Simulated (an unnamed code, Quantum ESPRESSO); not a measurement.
# Work function of Ca(100), 7 layers, part 2 of 6

How much energy does it take to lift an electron out of Ca(100), 7 layers, and how far do the settings matter?

Quantum ESPRESSO 7.5; plane-wave DFT, PBE, GBRV ultrasoft pseudopotentials; cross-check by the unnamed code with PAW datasets.

So far. Step 2 (Relaxation with pw.x): The relaxation lowers the energy by 3 meV an atom. On the free atoms the largest force ends at 0.018 eV/Å.

### Step 3. Ground state

The work function is the vacuum level less the Fermi level, so the run needs a vacuum wide enough for a flat potential.

scf.in

```
&control
  prefix = 'scf'
  outdir = './out'
  pseudo_dir = './pseudo'
  calculation = 'scf'
  tprnfor = .true.
/
&system
  ibrav = 0
  nat = 7
  ntyp = 1
  ecutwfc = 40
  ecutrho = 200
  occupations = 'smearing'
  smearing = 'mv'
  degauss = 0.02
/
&electrons
  conv_thr = 1e-07
  mixing_beta = 0.4
  electron_maxstep = 120
  mixing_mode = 'local-TF'
/
ATOMIC_SPECIES
  Ca  40.0780  ca_pbe_v1.uspp.F.UPF
CELL_PARAMETERS angstrom
  3.94565583902094 0.00000000000000 0.00000000000000
  0.00000000000000 3.94565583902094 0.00000000000000
  0.00000000000000 0.00000000000000 32.74000000000000
ATOMIC_POSITIONS crystal
  Ca  0.000000000000 0.000000000000 0.251337991300
  Ca  0.500000000000 0.500000000000 0.331878784200
  Ca  0.000000000000 0.000000000000 0.414783139900
  Ca  0.500000000000 0.500000000000 0.500000000000
  Ca  0.000000000000 0.000000000000 0.585216860100
  Ca  0.500000000000 0.500000000000 0.668121215800
  Ca  0.000000000000 0.000000000000 0.748662008700
K_POINTS automatic
  8 8 1 0 0 0
```

Started as:

```console
> OMP_NUM_THREADS=1 mpirun -n 4 pw.x -nk 4 -in scf.in > scf.out
```

The program printed:

```text
[banner, memory and clock lines left out]
Program PWSCF v.7.5 starts
[citation notice left out]

[...]
Message from routine setup:
[...]
bravais-lattice index     =            0
     lattice parameter (alat)  =       7.4562  a.u.
     unit-cell volume          =    3439.6454 (a.u.)^3
     number of atoms/cell      =            7
     number of atomic types    =            1
     number of electrons       =        70.00
     number of Kohn-Sham states=           42
     kinetic-energy cutoff     =      40.0000  Ry
     charge density cutoff     =     200.0000  Ry
     scf convergence threshold =      1.0E-07
     mixing beta               =       0.4000
     number of iterations used =            8  local-TF  mixing
     Exchange-correlation= SLA  PW   PBE  PBE
                           (   1   4   3   4   0   0   0)

[...]
PseudoPot. # 1 for Ca read from file:
     ./pseudo/ca_pbe_v1.uspp.F.UPF
     Pseudo is Ultrasoft + core correction, Zval = 10.0
     Generated by new atomic code, or converted to UPF format
     Using radial grid of  845 points,  6 beta functions with:
                l(1) =   0
                l(2) =   0
                l(3) =   1
                l(4) =   1
                l(5) =   2
                l(6) =   2
     Q(r) pseudized with  8 coefficients,  rinner =    1.500   1.500   1.500
                                                       1.500   1.500

     atomic species   valence    mass     pseudopotential
     Ca               10.00    40.07800     Ca( 1.00)

     16 Sym. Ops., with inversion, found

[...]
number of k points=    15  Marzari-Vanderbilt smearing, width (Ry)=  0.0200
[...]
Dense  grid:   164307 G-vectors     FFT dimensions: (  36,  36, 288)

     Smooth grid:   117397 G-vectors     FFT dimensions: (  32,  32, 250)

     Initial potential from superposition of free atoms

     starting charge      69.9618, renormalised to      70.0000

     negative rho (up, down):  2.190E-05 0.000E+00
     Starting wfcs are   70 randomized atomic wfcs

     Self-consistent Calculation

     iteration #  1     ecut=    40.00 Ry     beta= 0.40
     Davidson diagonalization with overlap
     ethr =  1.00E-02,  avg # of iterations =  3.2

     Threshold (ethr) on eigenvalues was too large:
     Diagonalizing with lowered threshold

     Davidson diagonalization with overlap
     ethr =  9.62E-04,  avg # of iterations =  4.5

     total energy              =    -524.44241564 Ry
     estimated scf accuracy    <       0.81264191 Ry

     iteration #  2     ecut=    40.00 Ry     beta= 0.40
[...]
total energy              =    -524.33377094 Ry
     estimated scf accuracy    <       0.60721520 Ry

     iteration #  3     ecut=    40.00 Ry     beta= 0.40
[...]
total energy              =    -524.37096558 Ry
     estimated scf accuracy    <       0.43492161 Ry

     iteration #  4     ecut=    40.00 Ry     beta= 0.40
[...]
total energy              =    -524.42185540 Ry
     estimated scf accuracy    <       0.13624755 Ry

     iteration #  5     ecut=    40.00 Ry     beta= 0.40
[...]
total energy              =    -524.41346129 Ry
     estimated scf accuracy    <       0.17721447 Ry

     iteration #  6     ecut=    40.00 Ry     beta= 0.40
[...]
total energy              =    -524.41247560 Ry
     estimated scf accuracy    <       0.07356109 Ry

[...]
iteration # 14     ecut=    40.00 Ry     beta= 0.40
[...]
negative rho (up, down):  2.385E-05 0.000E+00

[...]
total energy              =    -524.41037638 Ry
     estimated scf accuracy    <       0.00004580 Ry

     iteration # 15     ecut=    40.00 Ry     beta= 0.40
[...]
negative rho (up, down):  4.779E-06 0.000E+00

[...]
total energy              =    -524.41037727 Ry
     estimated scf accuracy    <       0.00001238 Ry

     iteration # 16     ecut=    40.00 Ry     beta= 0.40
[...]
negative rho (up, down):  2.027E-05 0.000E+00

[...]
total energy              =    -524.41037800 Ry
     estimated scf accuracy    <       0.00000031 Ry

     iteration # 17     ecut=    40.00 Ry     beta= 0.40
[...]
negative rho (up, down):  1.740E-05 0.000E+00

[...]
End of self-consistent calculation

          k = 0.0000 0.0000 0.0000 ( 14797 PWs)   bands (ev):

   -40.7727 -40.7727 -40.2657 -40.2283 -40.2275 -40.1001 -40.1001 -21.7943
   -21.7943 -21.6884 -21.6884 -21.6884 -21.6884 -21.2756 -21.2236 -21.2205
   -21.2205 -21.1931 -21.1784 -21.1784 -21.1724 -21.1724 -21.0869 -21.0861
   -21.0506 -21.0506 -21.0506 -21.0506  -2.0816  -1.8461  -1.4076  -0.8170
    -0.1225   0.5867   1.1592   2.3405   2.3602   2.3972   2.4622   2.6941
     3.0233   3.0292

          k = 0.0000 0.1250 0.0000 ( 14765 PWs)   bands (ev):

   -40.7722 -40.7722 -40.2650 -40.2277 -40.2270 -40.0996 -40.0996 -21.7933
   -21.7933 -21.6980 -21.6980 -21.6876 -21.6876 -21.2728 -21.2394 -21.2189
   -21.2125 -21.2015 -21.1838 -21.1809 -21.1774 -21.1722 -21.0857 -21.0855
   -21.0597 -21.0596 -21.0501 -21.0501  -1.9091  -1.6768  -1.2443  -0.6608
     0.0261   0.7273   1.2976   2.3644   2.3966   2.4519   2.4531   2.6614
     2.9568   3.0020

[...]
the Fermi energy is     1.8342 ev

!    total energy              =    -524.41037813 Ry
     estimated scf accuracy    <       0.00000003 Ry
     smearing contrib. (-TS)   =      -0.00283832 Ry
     internal energy E=F+TS    =    -524.40753981 Ry

     The total energy is F=E-TS. E is the sum of the following terms:
     one-electron contribution =   -2296.63576524 Ry
     hartree contribution      =    1142.17944838 Ry
     xc contribution           =     -82.35450527 Ry
     ewald contribution        =     712.40328233 Ry

     convergence has been achieved in  17 iterations

     negative rho (up, down):  1.740E-05 0.000E+00

     Forces acting on atoms (cartesian axes, Ry/au):

     atom    1 type  1   force =     0.00000000    0.00000000   -0.00052002
     atom    2 type  1   force =     0.00000000    0.00000000    0.00071697
     atom    3 type  1   force =     0.00000000    0.00000000    0.00205900
     atom    4 type  1   force =     0.00000000    0.00000000    0.00000000
     atom    5 type  1   force =     0.00000000    0.00000000   -0.00205900
     atom    6 type  1   force =     0.00000000    0.00000000   -0.00071697
     atom    7 type  1   force =     0.00000000    0.00000000    0.00052002

     Total force =     0.003170     Total SCF correction =     0.000538
     SCF correction compared to forces is large: reduce conv_thr to get better values

[...]
```

The run needed 17 iterations to bring the estimated error under 1e-07 Ry; the largest force on any atom, held or free, is 0.05 eV/Å.

### Step 4. Potential by pp.x

The vacuum level is read from the electrostatic potential (plot_num = 11), averaged over planes.

pot.in

```
&inputpp
  prefix = 'scf'
  outdir = './out'
  filplot = 'pot.dat'
  plot_num = 11
/
```

Started as:

```console
> OMP_NUM_THREADS=1 mpirun -n 4 pp.x -in pot.in > pot.out
```

The program printed:

```text
[banner, memory and clock lines left out]
Program POST-PROC v.7.5 starts

          URL

     ./out/scf.save/

     IMPORTANT: XC functional enforced from input :
     Exchange-correlation= PBE
                           (   1   4   3   4   0   0   0)
     Any further DFT definition will be discarded
     Please, verify this is what you really want

     negative rho (up, down):  1.740E-05 0.000E+00

     Calling punch_plot, plot_num =  11
     Writing data to file  pot.dat
     Message from routine chdens:
     namelist plot not found or invalid, exiting
```

Read from the output:

```
work function of the upper face                                       : 2.751 eV
slope of the potential above                                          : 0.002315 eV/Å
upper vacuum line continued to the top atoms, over the Fermi level    : 2.739 eV
work function of the lower face                                       : 2.751 eV
slope of the potential below                                          : -0.001509 eV/Å
lower vacuum line continued to the bottom atoms, over the Fermi level : 2.743 eV
```

The potential energy, planar mean oscillates, so the rows of the table below give means over windows of 2.73 Å about each position, cut where the curve ends. Its maxima inside the range that stand out by 2 % of the span (Å: eV): 9.5: 0.390, 12.2: 0.524, 15.0: 0.742, 17.7: 0.742, 20.6: 0.524, 23.2: 0.390. Its minima: 8.2: -9.51, 10.9: -9.10, 13.5: -9.18, 16.4: -9.29, 19.2: -9.18, 21.8: -9.10, 24.6: -9.51.

Electrostatic potential energy of an electron; zero at the Fermi level. The potential energy, planar mean by z; means over each step:

| z (Å) | potential energy, planar mean (eV) |
| --- | --- |
| 1.36 | 2.75 |
| 4.09 | 2.72 |
| 6.82 | -0.595 |
| 9.55 | -3.76 |
| 12.28 | -3.40 |
| 15.01 | -3.09 |
| 17.74 | -3.09 |
| 20.47 | -3.40 |
| 23.20 | -3.76 |
| 25.93 | -0.507 |
| 28.66 | 2.73 |
| 31.39 | 2.75 |

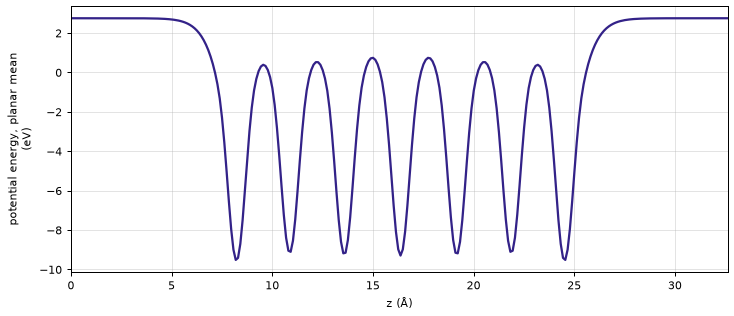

Potential energy, planar mean, plotted against z.

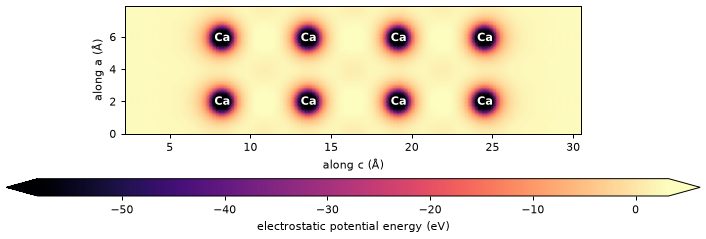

Electrostatic potential energy in the ca plane at fractional y = 0.000, with atoms of Ca within 0.2 Å of it. With pseudopotentials it is smooth inside the atoms' cores, unlike the true potential. The map starts off the cell's origin, so that atoms lie inside it. The far vacuum is left out of the map.

A straight line through the vacuum has a slope of 2 meV/Å; the tail of the density may enter that fit.

### Step 5. Planar and running averages

average.x takes the planar mean and smooths it over a window of one repeat.

avg.in

```
1
pot.dat
1.0
469
3
5.2723358877
```

Started as:

```console
> OMP_NUM_THREADS=1 average.x < avg.in > avg.out
```

The program printed:

```text
[banner, memory and clock lines left out]
Program AVERAGE v.7.5 starts

          URL

     Reading header from file  pot.dat
     Reading data from file  pot.dat
     Output written to file avg.dat

[...]
```

This step gave:

| Property | Result |
| --- | --- |
| average.x's running mean inside the slab, on the run's own zero | -1.438 eV |
| mean potential by an exact Fourier window inside the slab, on the run's own zero | -1.437 eV |

The potential energy (planar mean) oscillates, so the rows of the table below give means over windows of 2.72 Å about each position, cut where the curve ends. Its maxima inside the range that stand out by 2 % of the span (Å: eV): 9.6: 0.391, 12.2: 0.540, 15.0: 0.741, 17.8: 0.743, 20.5: 0.540, 23.2: 0.391. Its minima: 8.2: -9.54, 10.9: -9.14, 13.6: -9.22, 16.4: -9.26, 19.1: -9.22, 21.8: -9.14, 24.5: -9.54.

Electrostatic potential energy of an electron; zero at the Fermi level; window 2.7900 Å. Table of potential energy by z; means over each step:

| z (Å) | planar mean (eV) | running mean (eV) |
| --- | --- | --- |
| 1.36 | 2.75 | 2.75 |
| 4.08 | 2.72 | 2.69 |
| 6.80 | -0.474 | -0.564 |
| 9.52 | -3.74 | -3.58 |
| 12.24 | -3.38 | -3.36 |
| 14.96 | -3.07 | -3.23 |
| 17.68 | -3.07 | -3.23 |
| 20.40 | -3.38 | -3.36 |
| 23.12 | -3.73 | -3.58 |
| 25.84 | -0.918 | -0.784 |
| 28.56 | 2.72 | 2.67 |
| 31.28 | 2.75 | 2.75 |

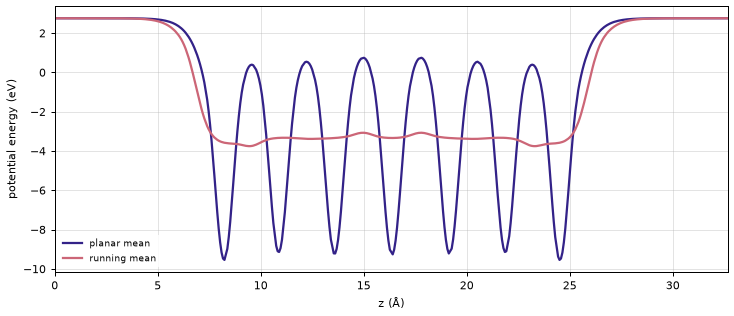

Potential energy against z.

Where the running mean is not flat inside, average.x's window, rounded to the grid, doesn't match the spacings there.

### Step 6. Density by pp.x

The density shows how far the electrons spill into the vacuum.

rho.in

```
&inputpp
  prefix = 'scf'
  outdir = './out'
  filplot = 'rho.dat'
  plot_num = 0
/
```

Started as:

```console
> OMP_NUM_THREADS=1 mpirun -n 4 pp.x -in rho.in > rho.out
```

The program printed:

```text
[banner, memory and clock lines left out]
Program POST-PROC v.7.5 starts

          URL

     ./out/scf.save/

     IMPORTANT: XC functional enforced from input :
     Exchange-correlation= PBE
                           (   1   4   3   4   0   0   0)
     Any further DFT definition will be discarded
     Please, verify this is what you really want

     negative rho (up, down):  1.740E-05 0.000E+00

     Calling punch_plot, plot_num =   0
     Writing data to file  rho.dat
     Message from routine chdens:
     namelist plot not found or invalid, exiting
```

Numbers from this step:

| Item | Value |
| --- | --- |
| electrons by integration | 70.00 e |

The valence density, planar mean oscillates, so the rows of the table below give means over windows of 2.73 Å about each position, cut where the curve ends. Its maxima inside the range that stand out by 2 % of the span (Å: e/Å³): 8.2: 0.510, 10.9: 0.511, 13.5: 0.510, 16.4: 0.509, 19.2: 0.510, 21.8: 0.511, 24.6: 0.510. Its minima: 9.5: 0.0613, 12.3: 0.0561, 15.0: 0.0537, 17.7: 0.0537, 20.5: 0.0561, 23.2: 0.0613.

Mean over planes. Table of valence density, planar mean by z; means over each step:

| z (Å) | valence density, planar mean (e/Å³) |
| --- | --- |
| 1.36 | 2.9e-6 |
| 4.09 | 5.6e-4 |
| 6.82 | 0.109 |
| 9.55 | 0.253 |
| 12.28 | 0.238 |
| 15.01 | 0.224 |
| 17.74 | 0.224 |
| 20.47 | 0.238 |
| 23.20 | 0.253 |
| 25.93 | 0.106 |
| 28.66 | 5.4e-4 |
| 31.39 | 2.9e-6 |

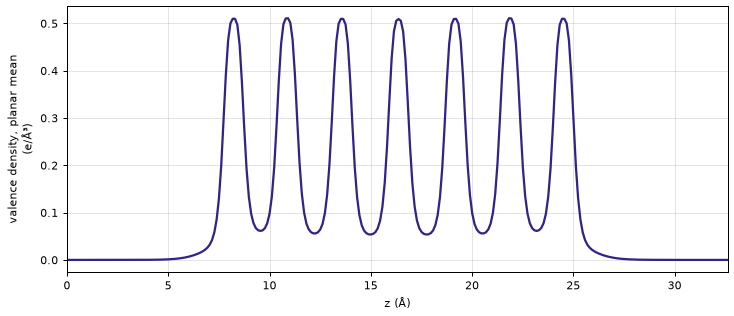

Valence density, planar mean, plotted against z.

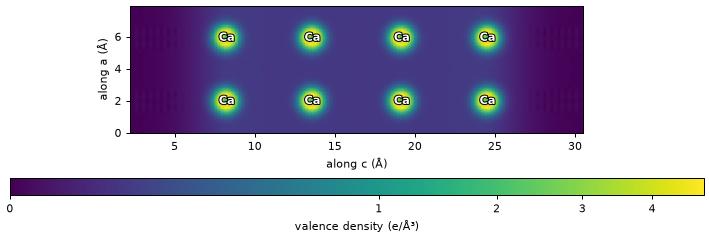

Valence density in the ca plane at fractional y = 0.000, with atoms of Ca within 0.2 Å of it. It is the smooth field of the valence electrons, not physical close to the nuclei. The map starts off the cell's origin, so that atoms lie inside it. The colour scale is stretched toward low values. The far vacuum is left out of the map.

The density integrates to 70.000 electrons, as the 70 of the input ask.

(Part 2 of 6 ends here.)

[Logs are printed without paths, hosts, clocks, repeated set-up lines and the standing remarks that a program may print on its own settings, such as how far it seeks lower states.]

[Hosts, paths, dates, database ids (printed as entryN), source tags and the programs' standing remarks are cut or masked in the printed files.]

[Maps of the electrostatic potential energy from the unnamed code leave out the sawtooth potential of an applied field or a dipole correction, so their vacuum need not be flat; planar profiles and work functions include it.]
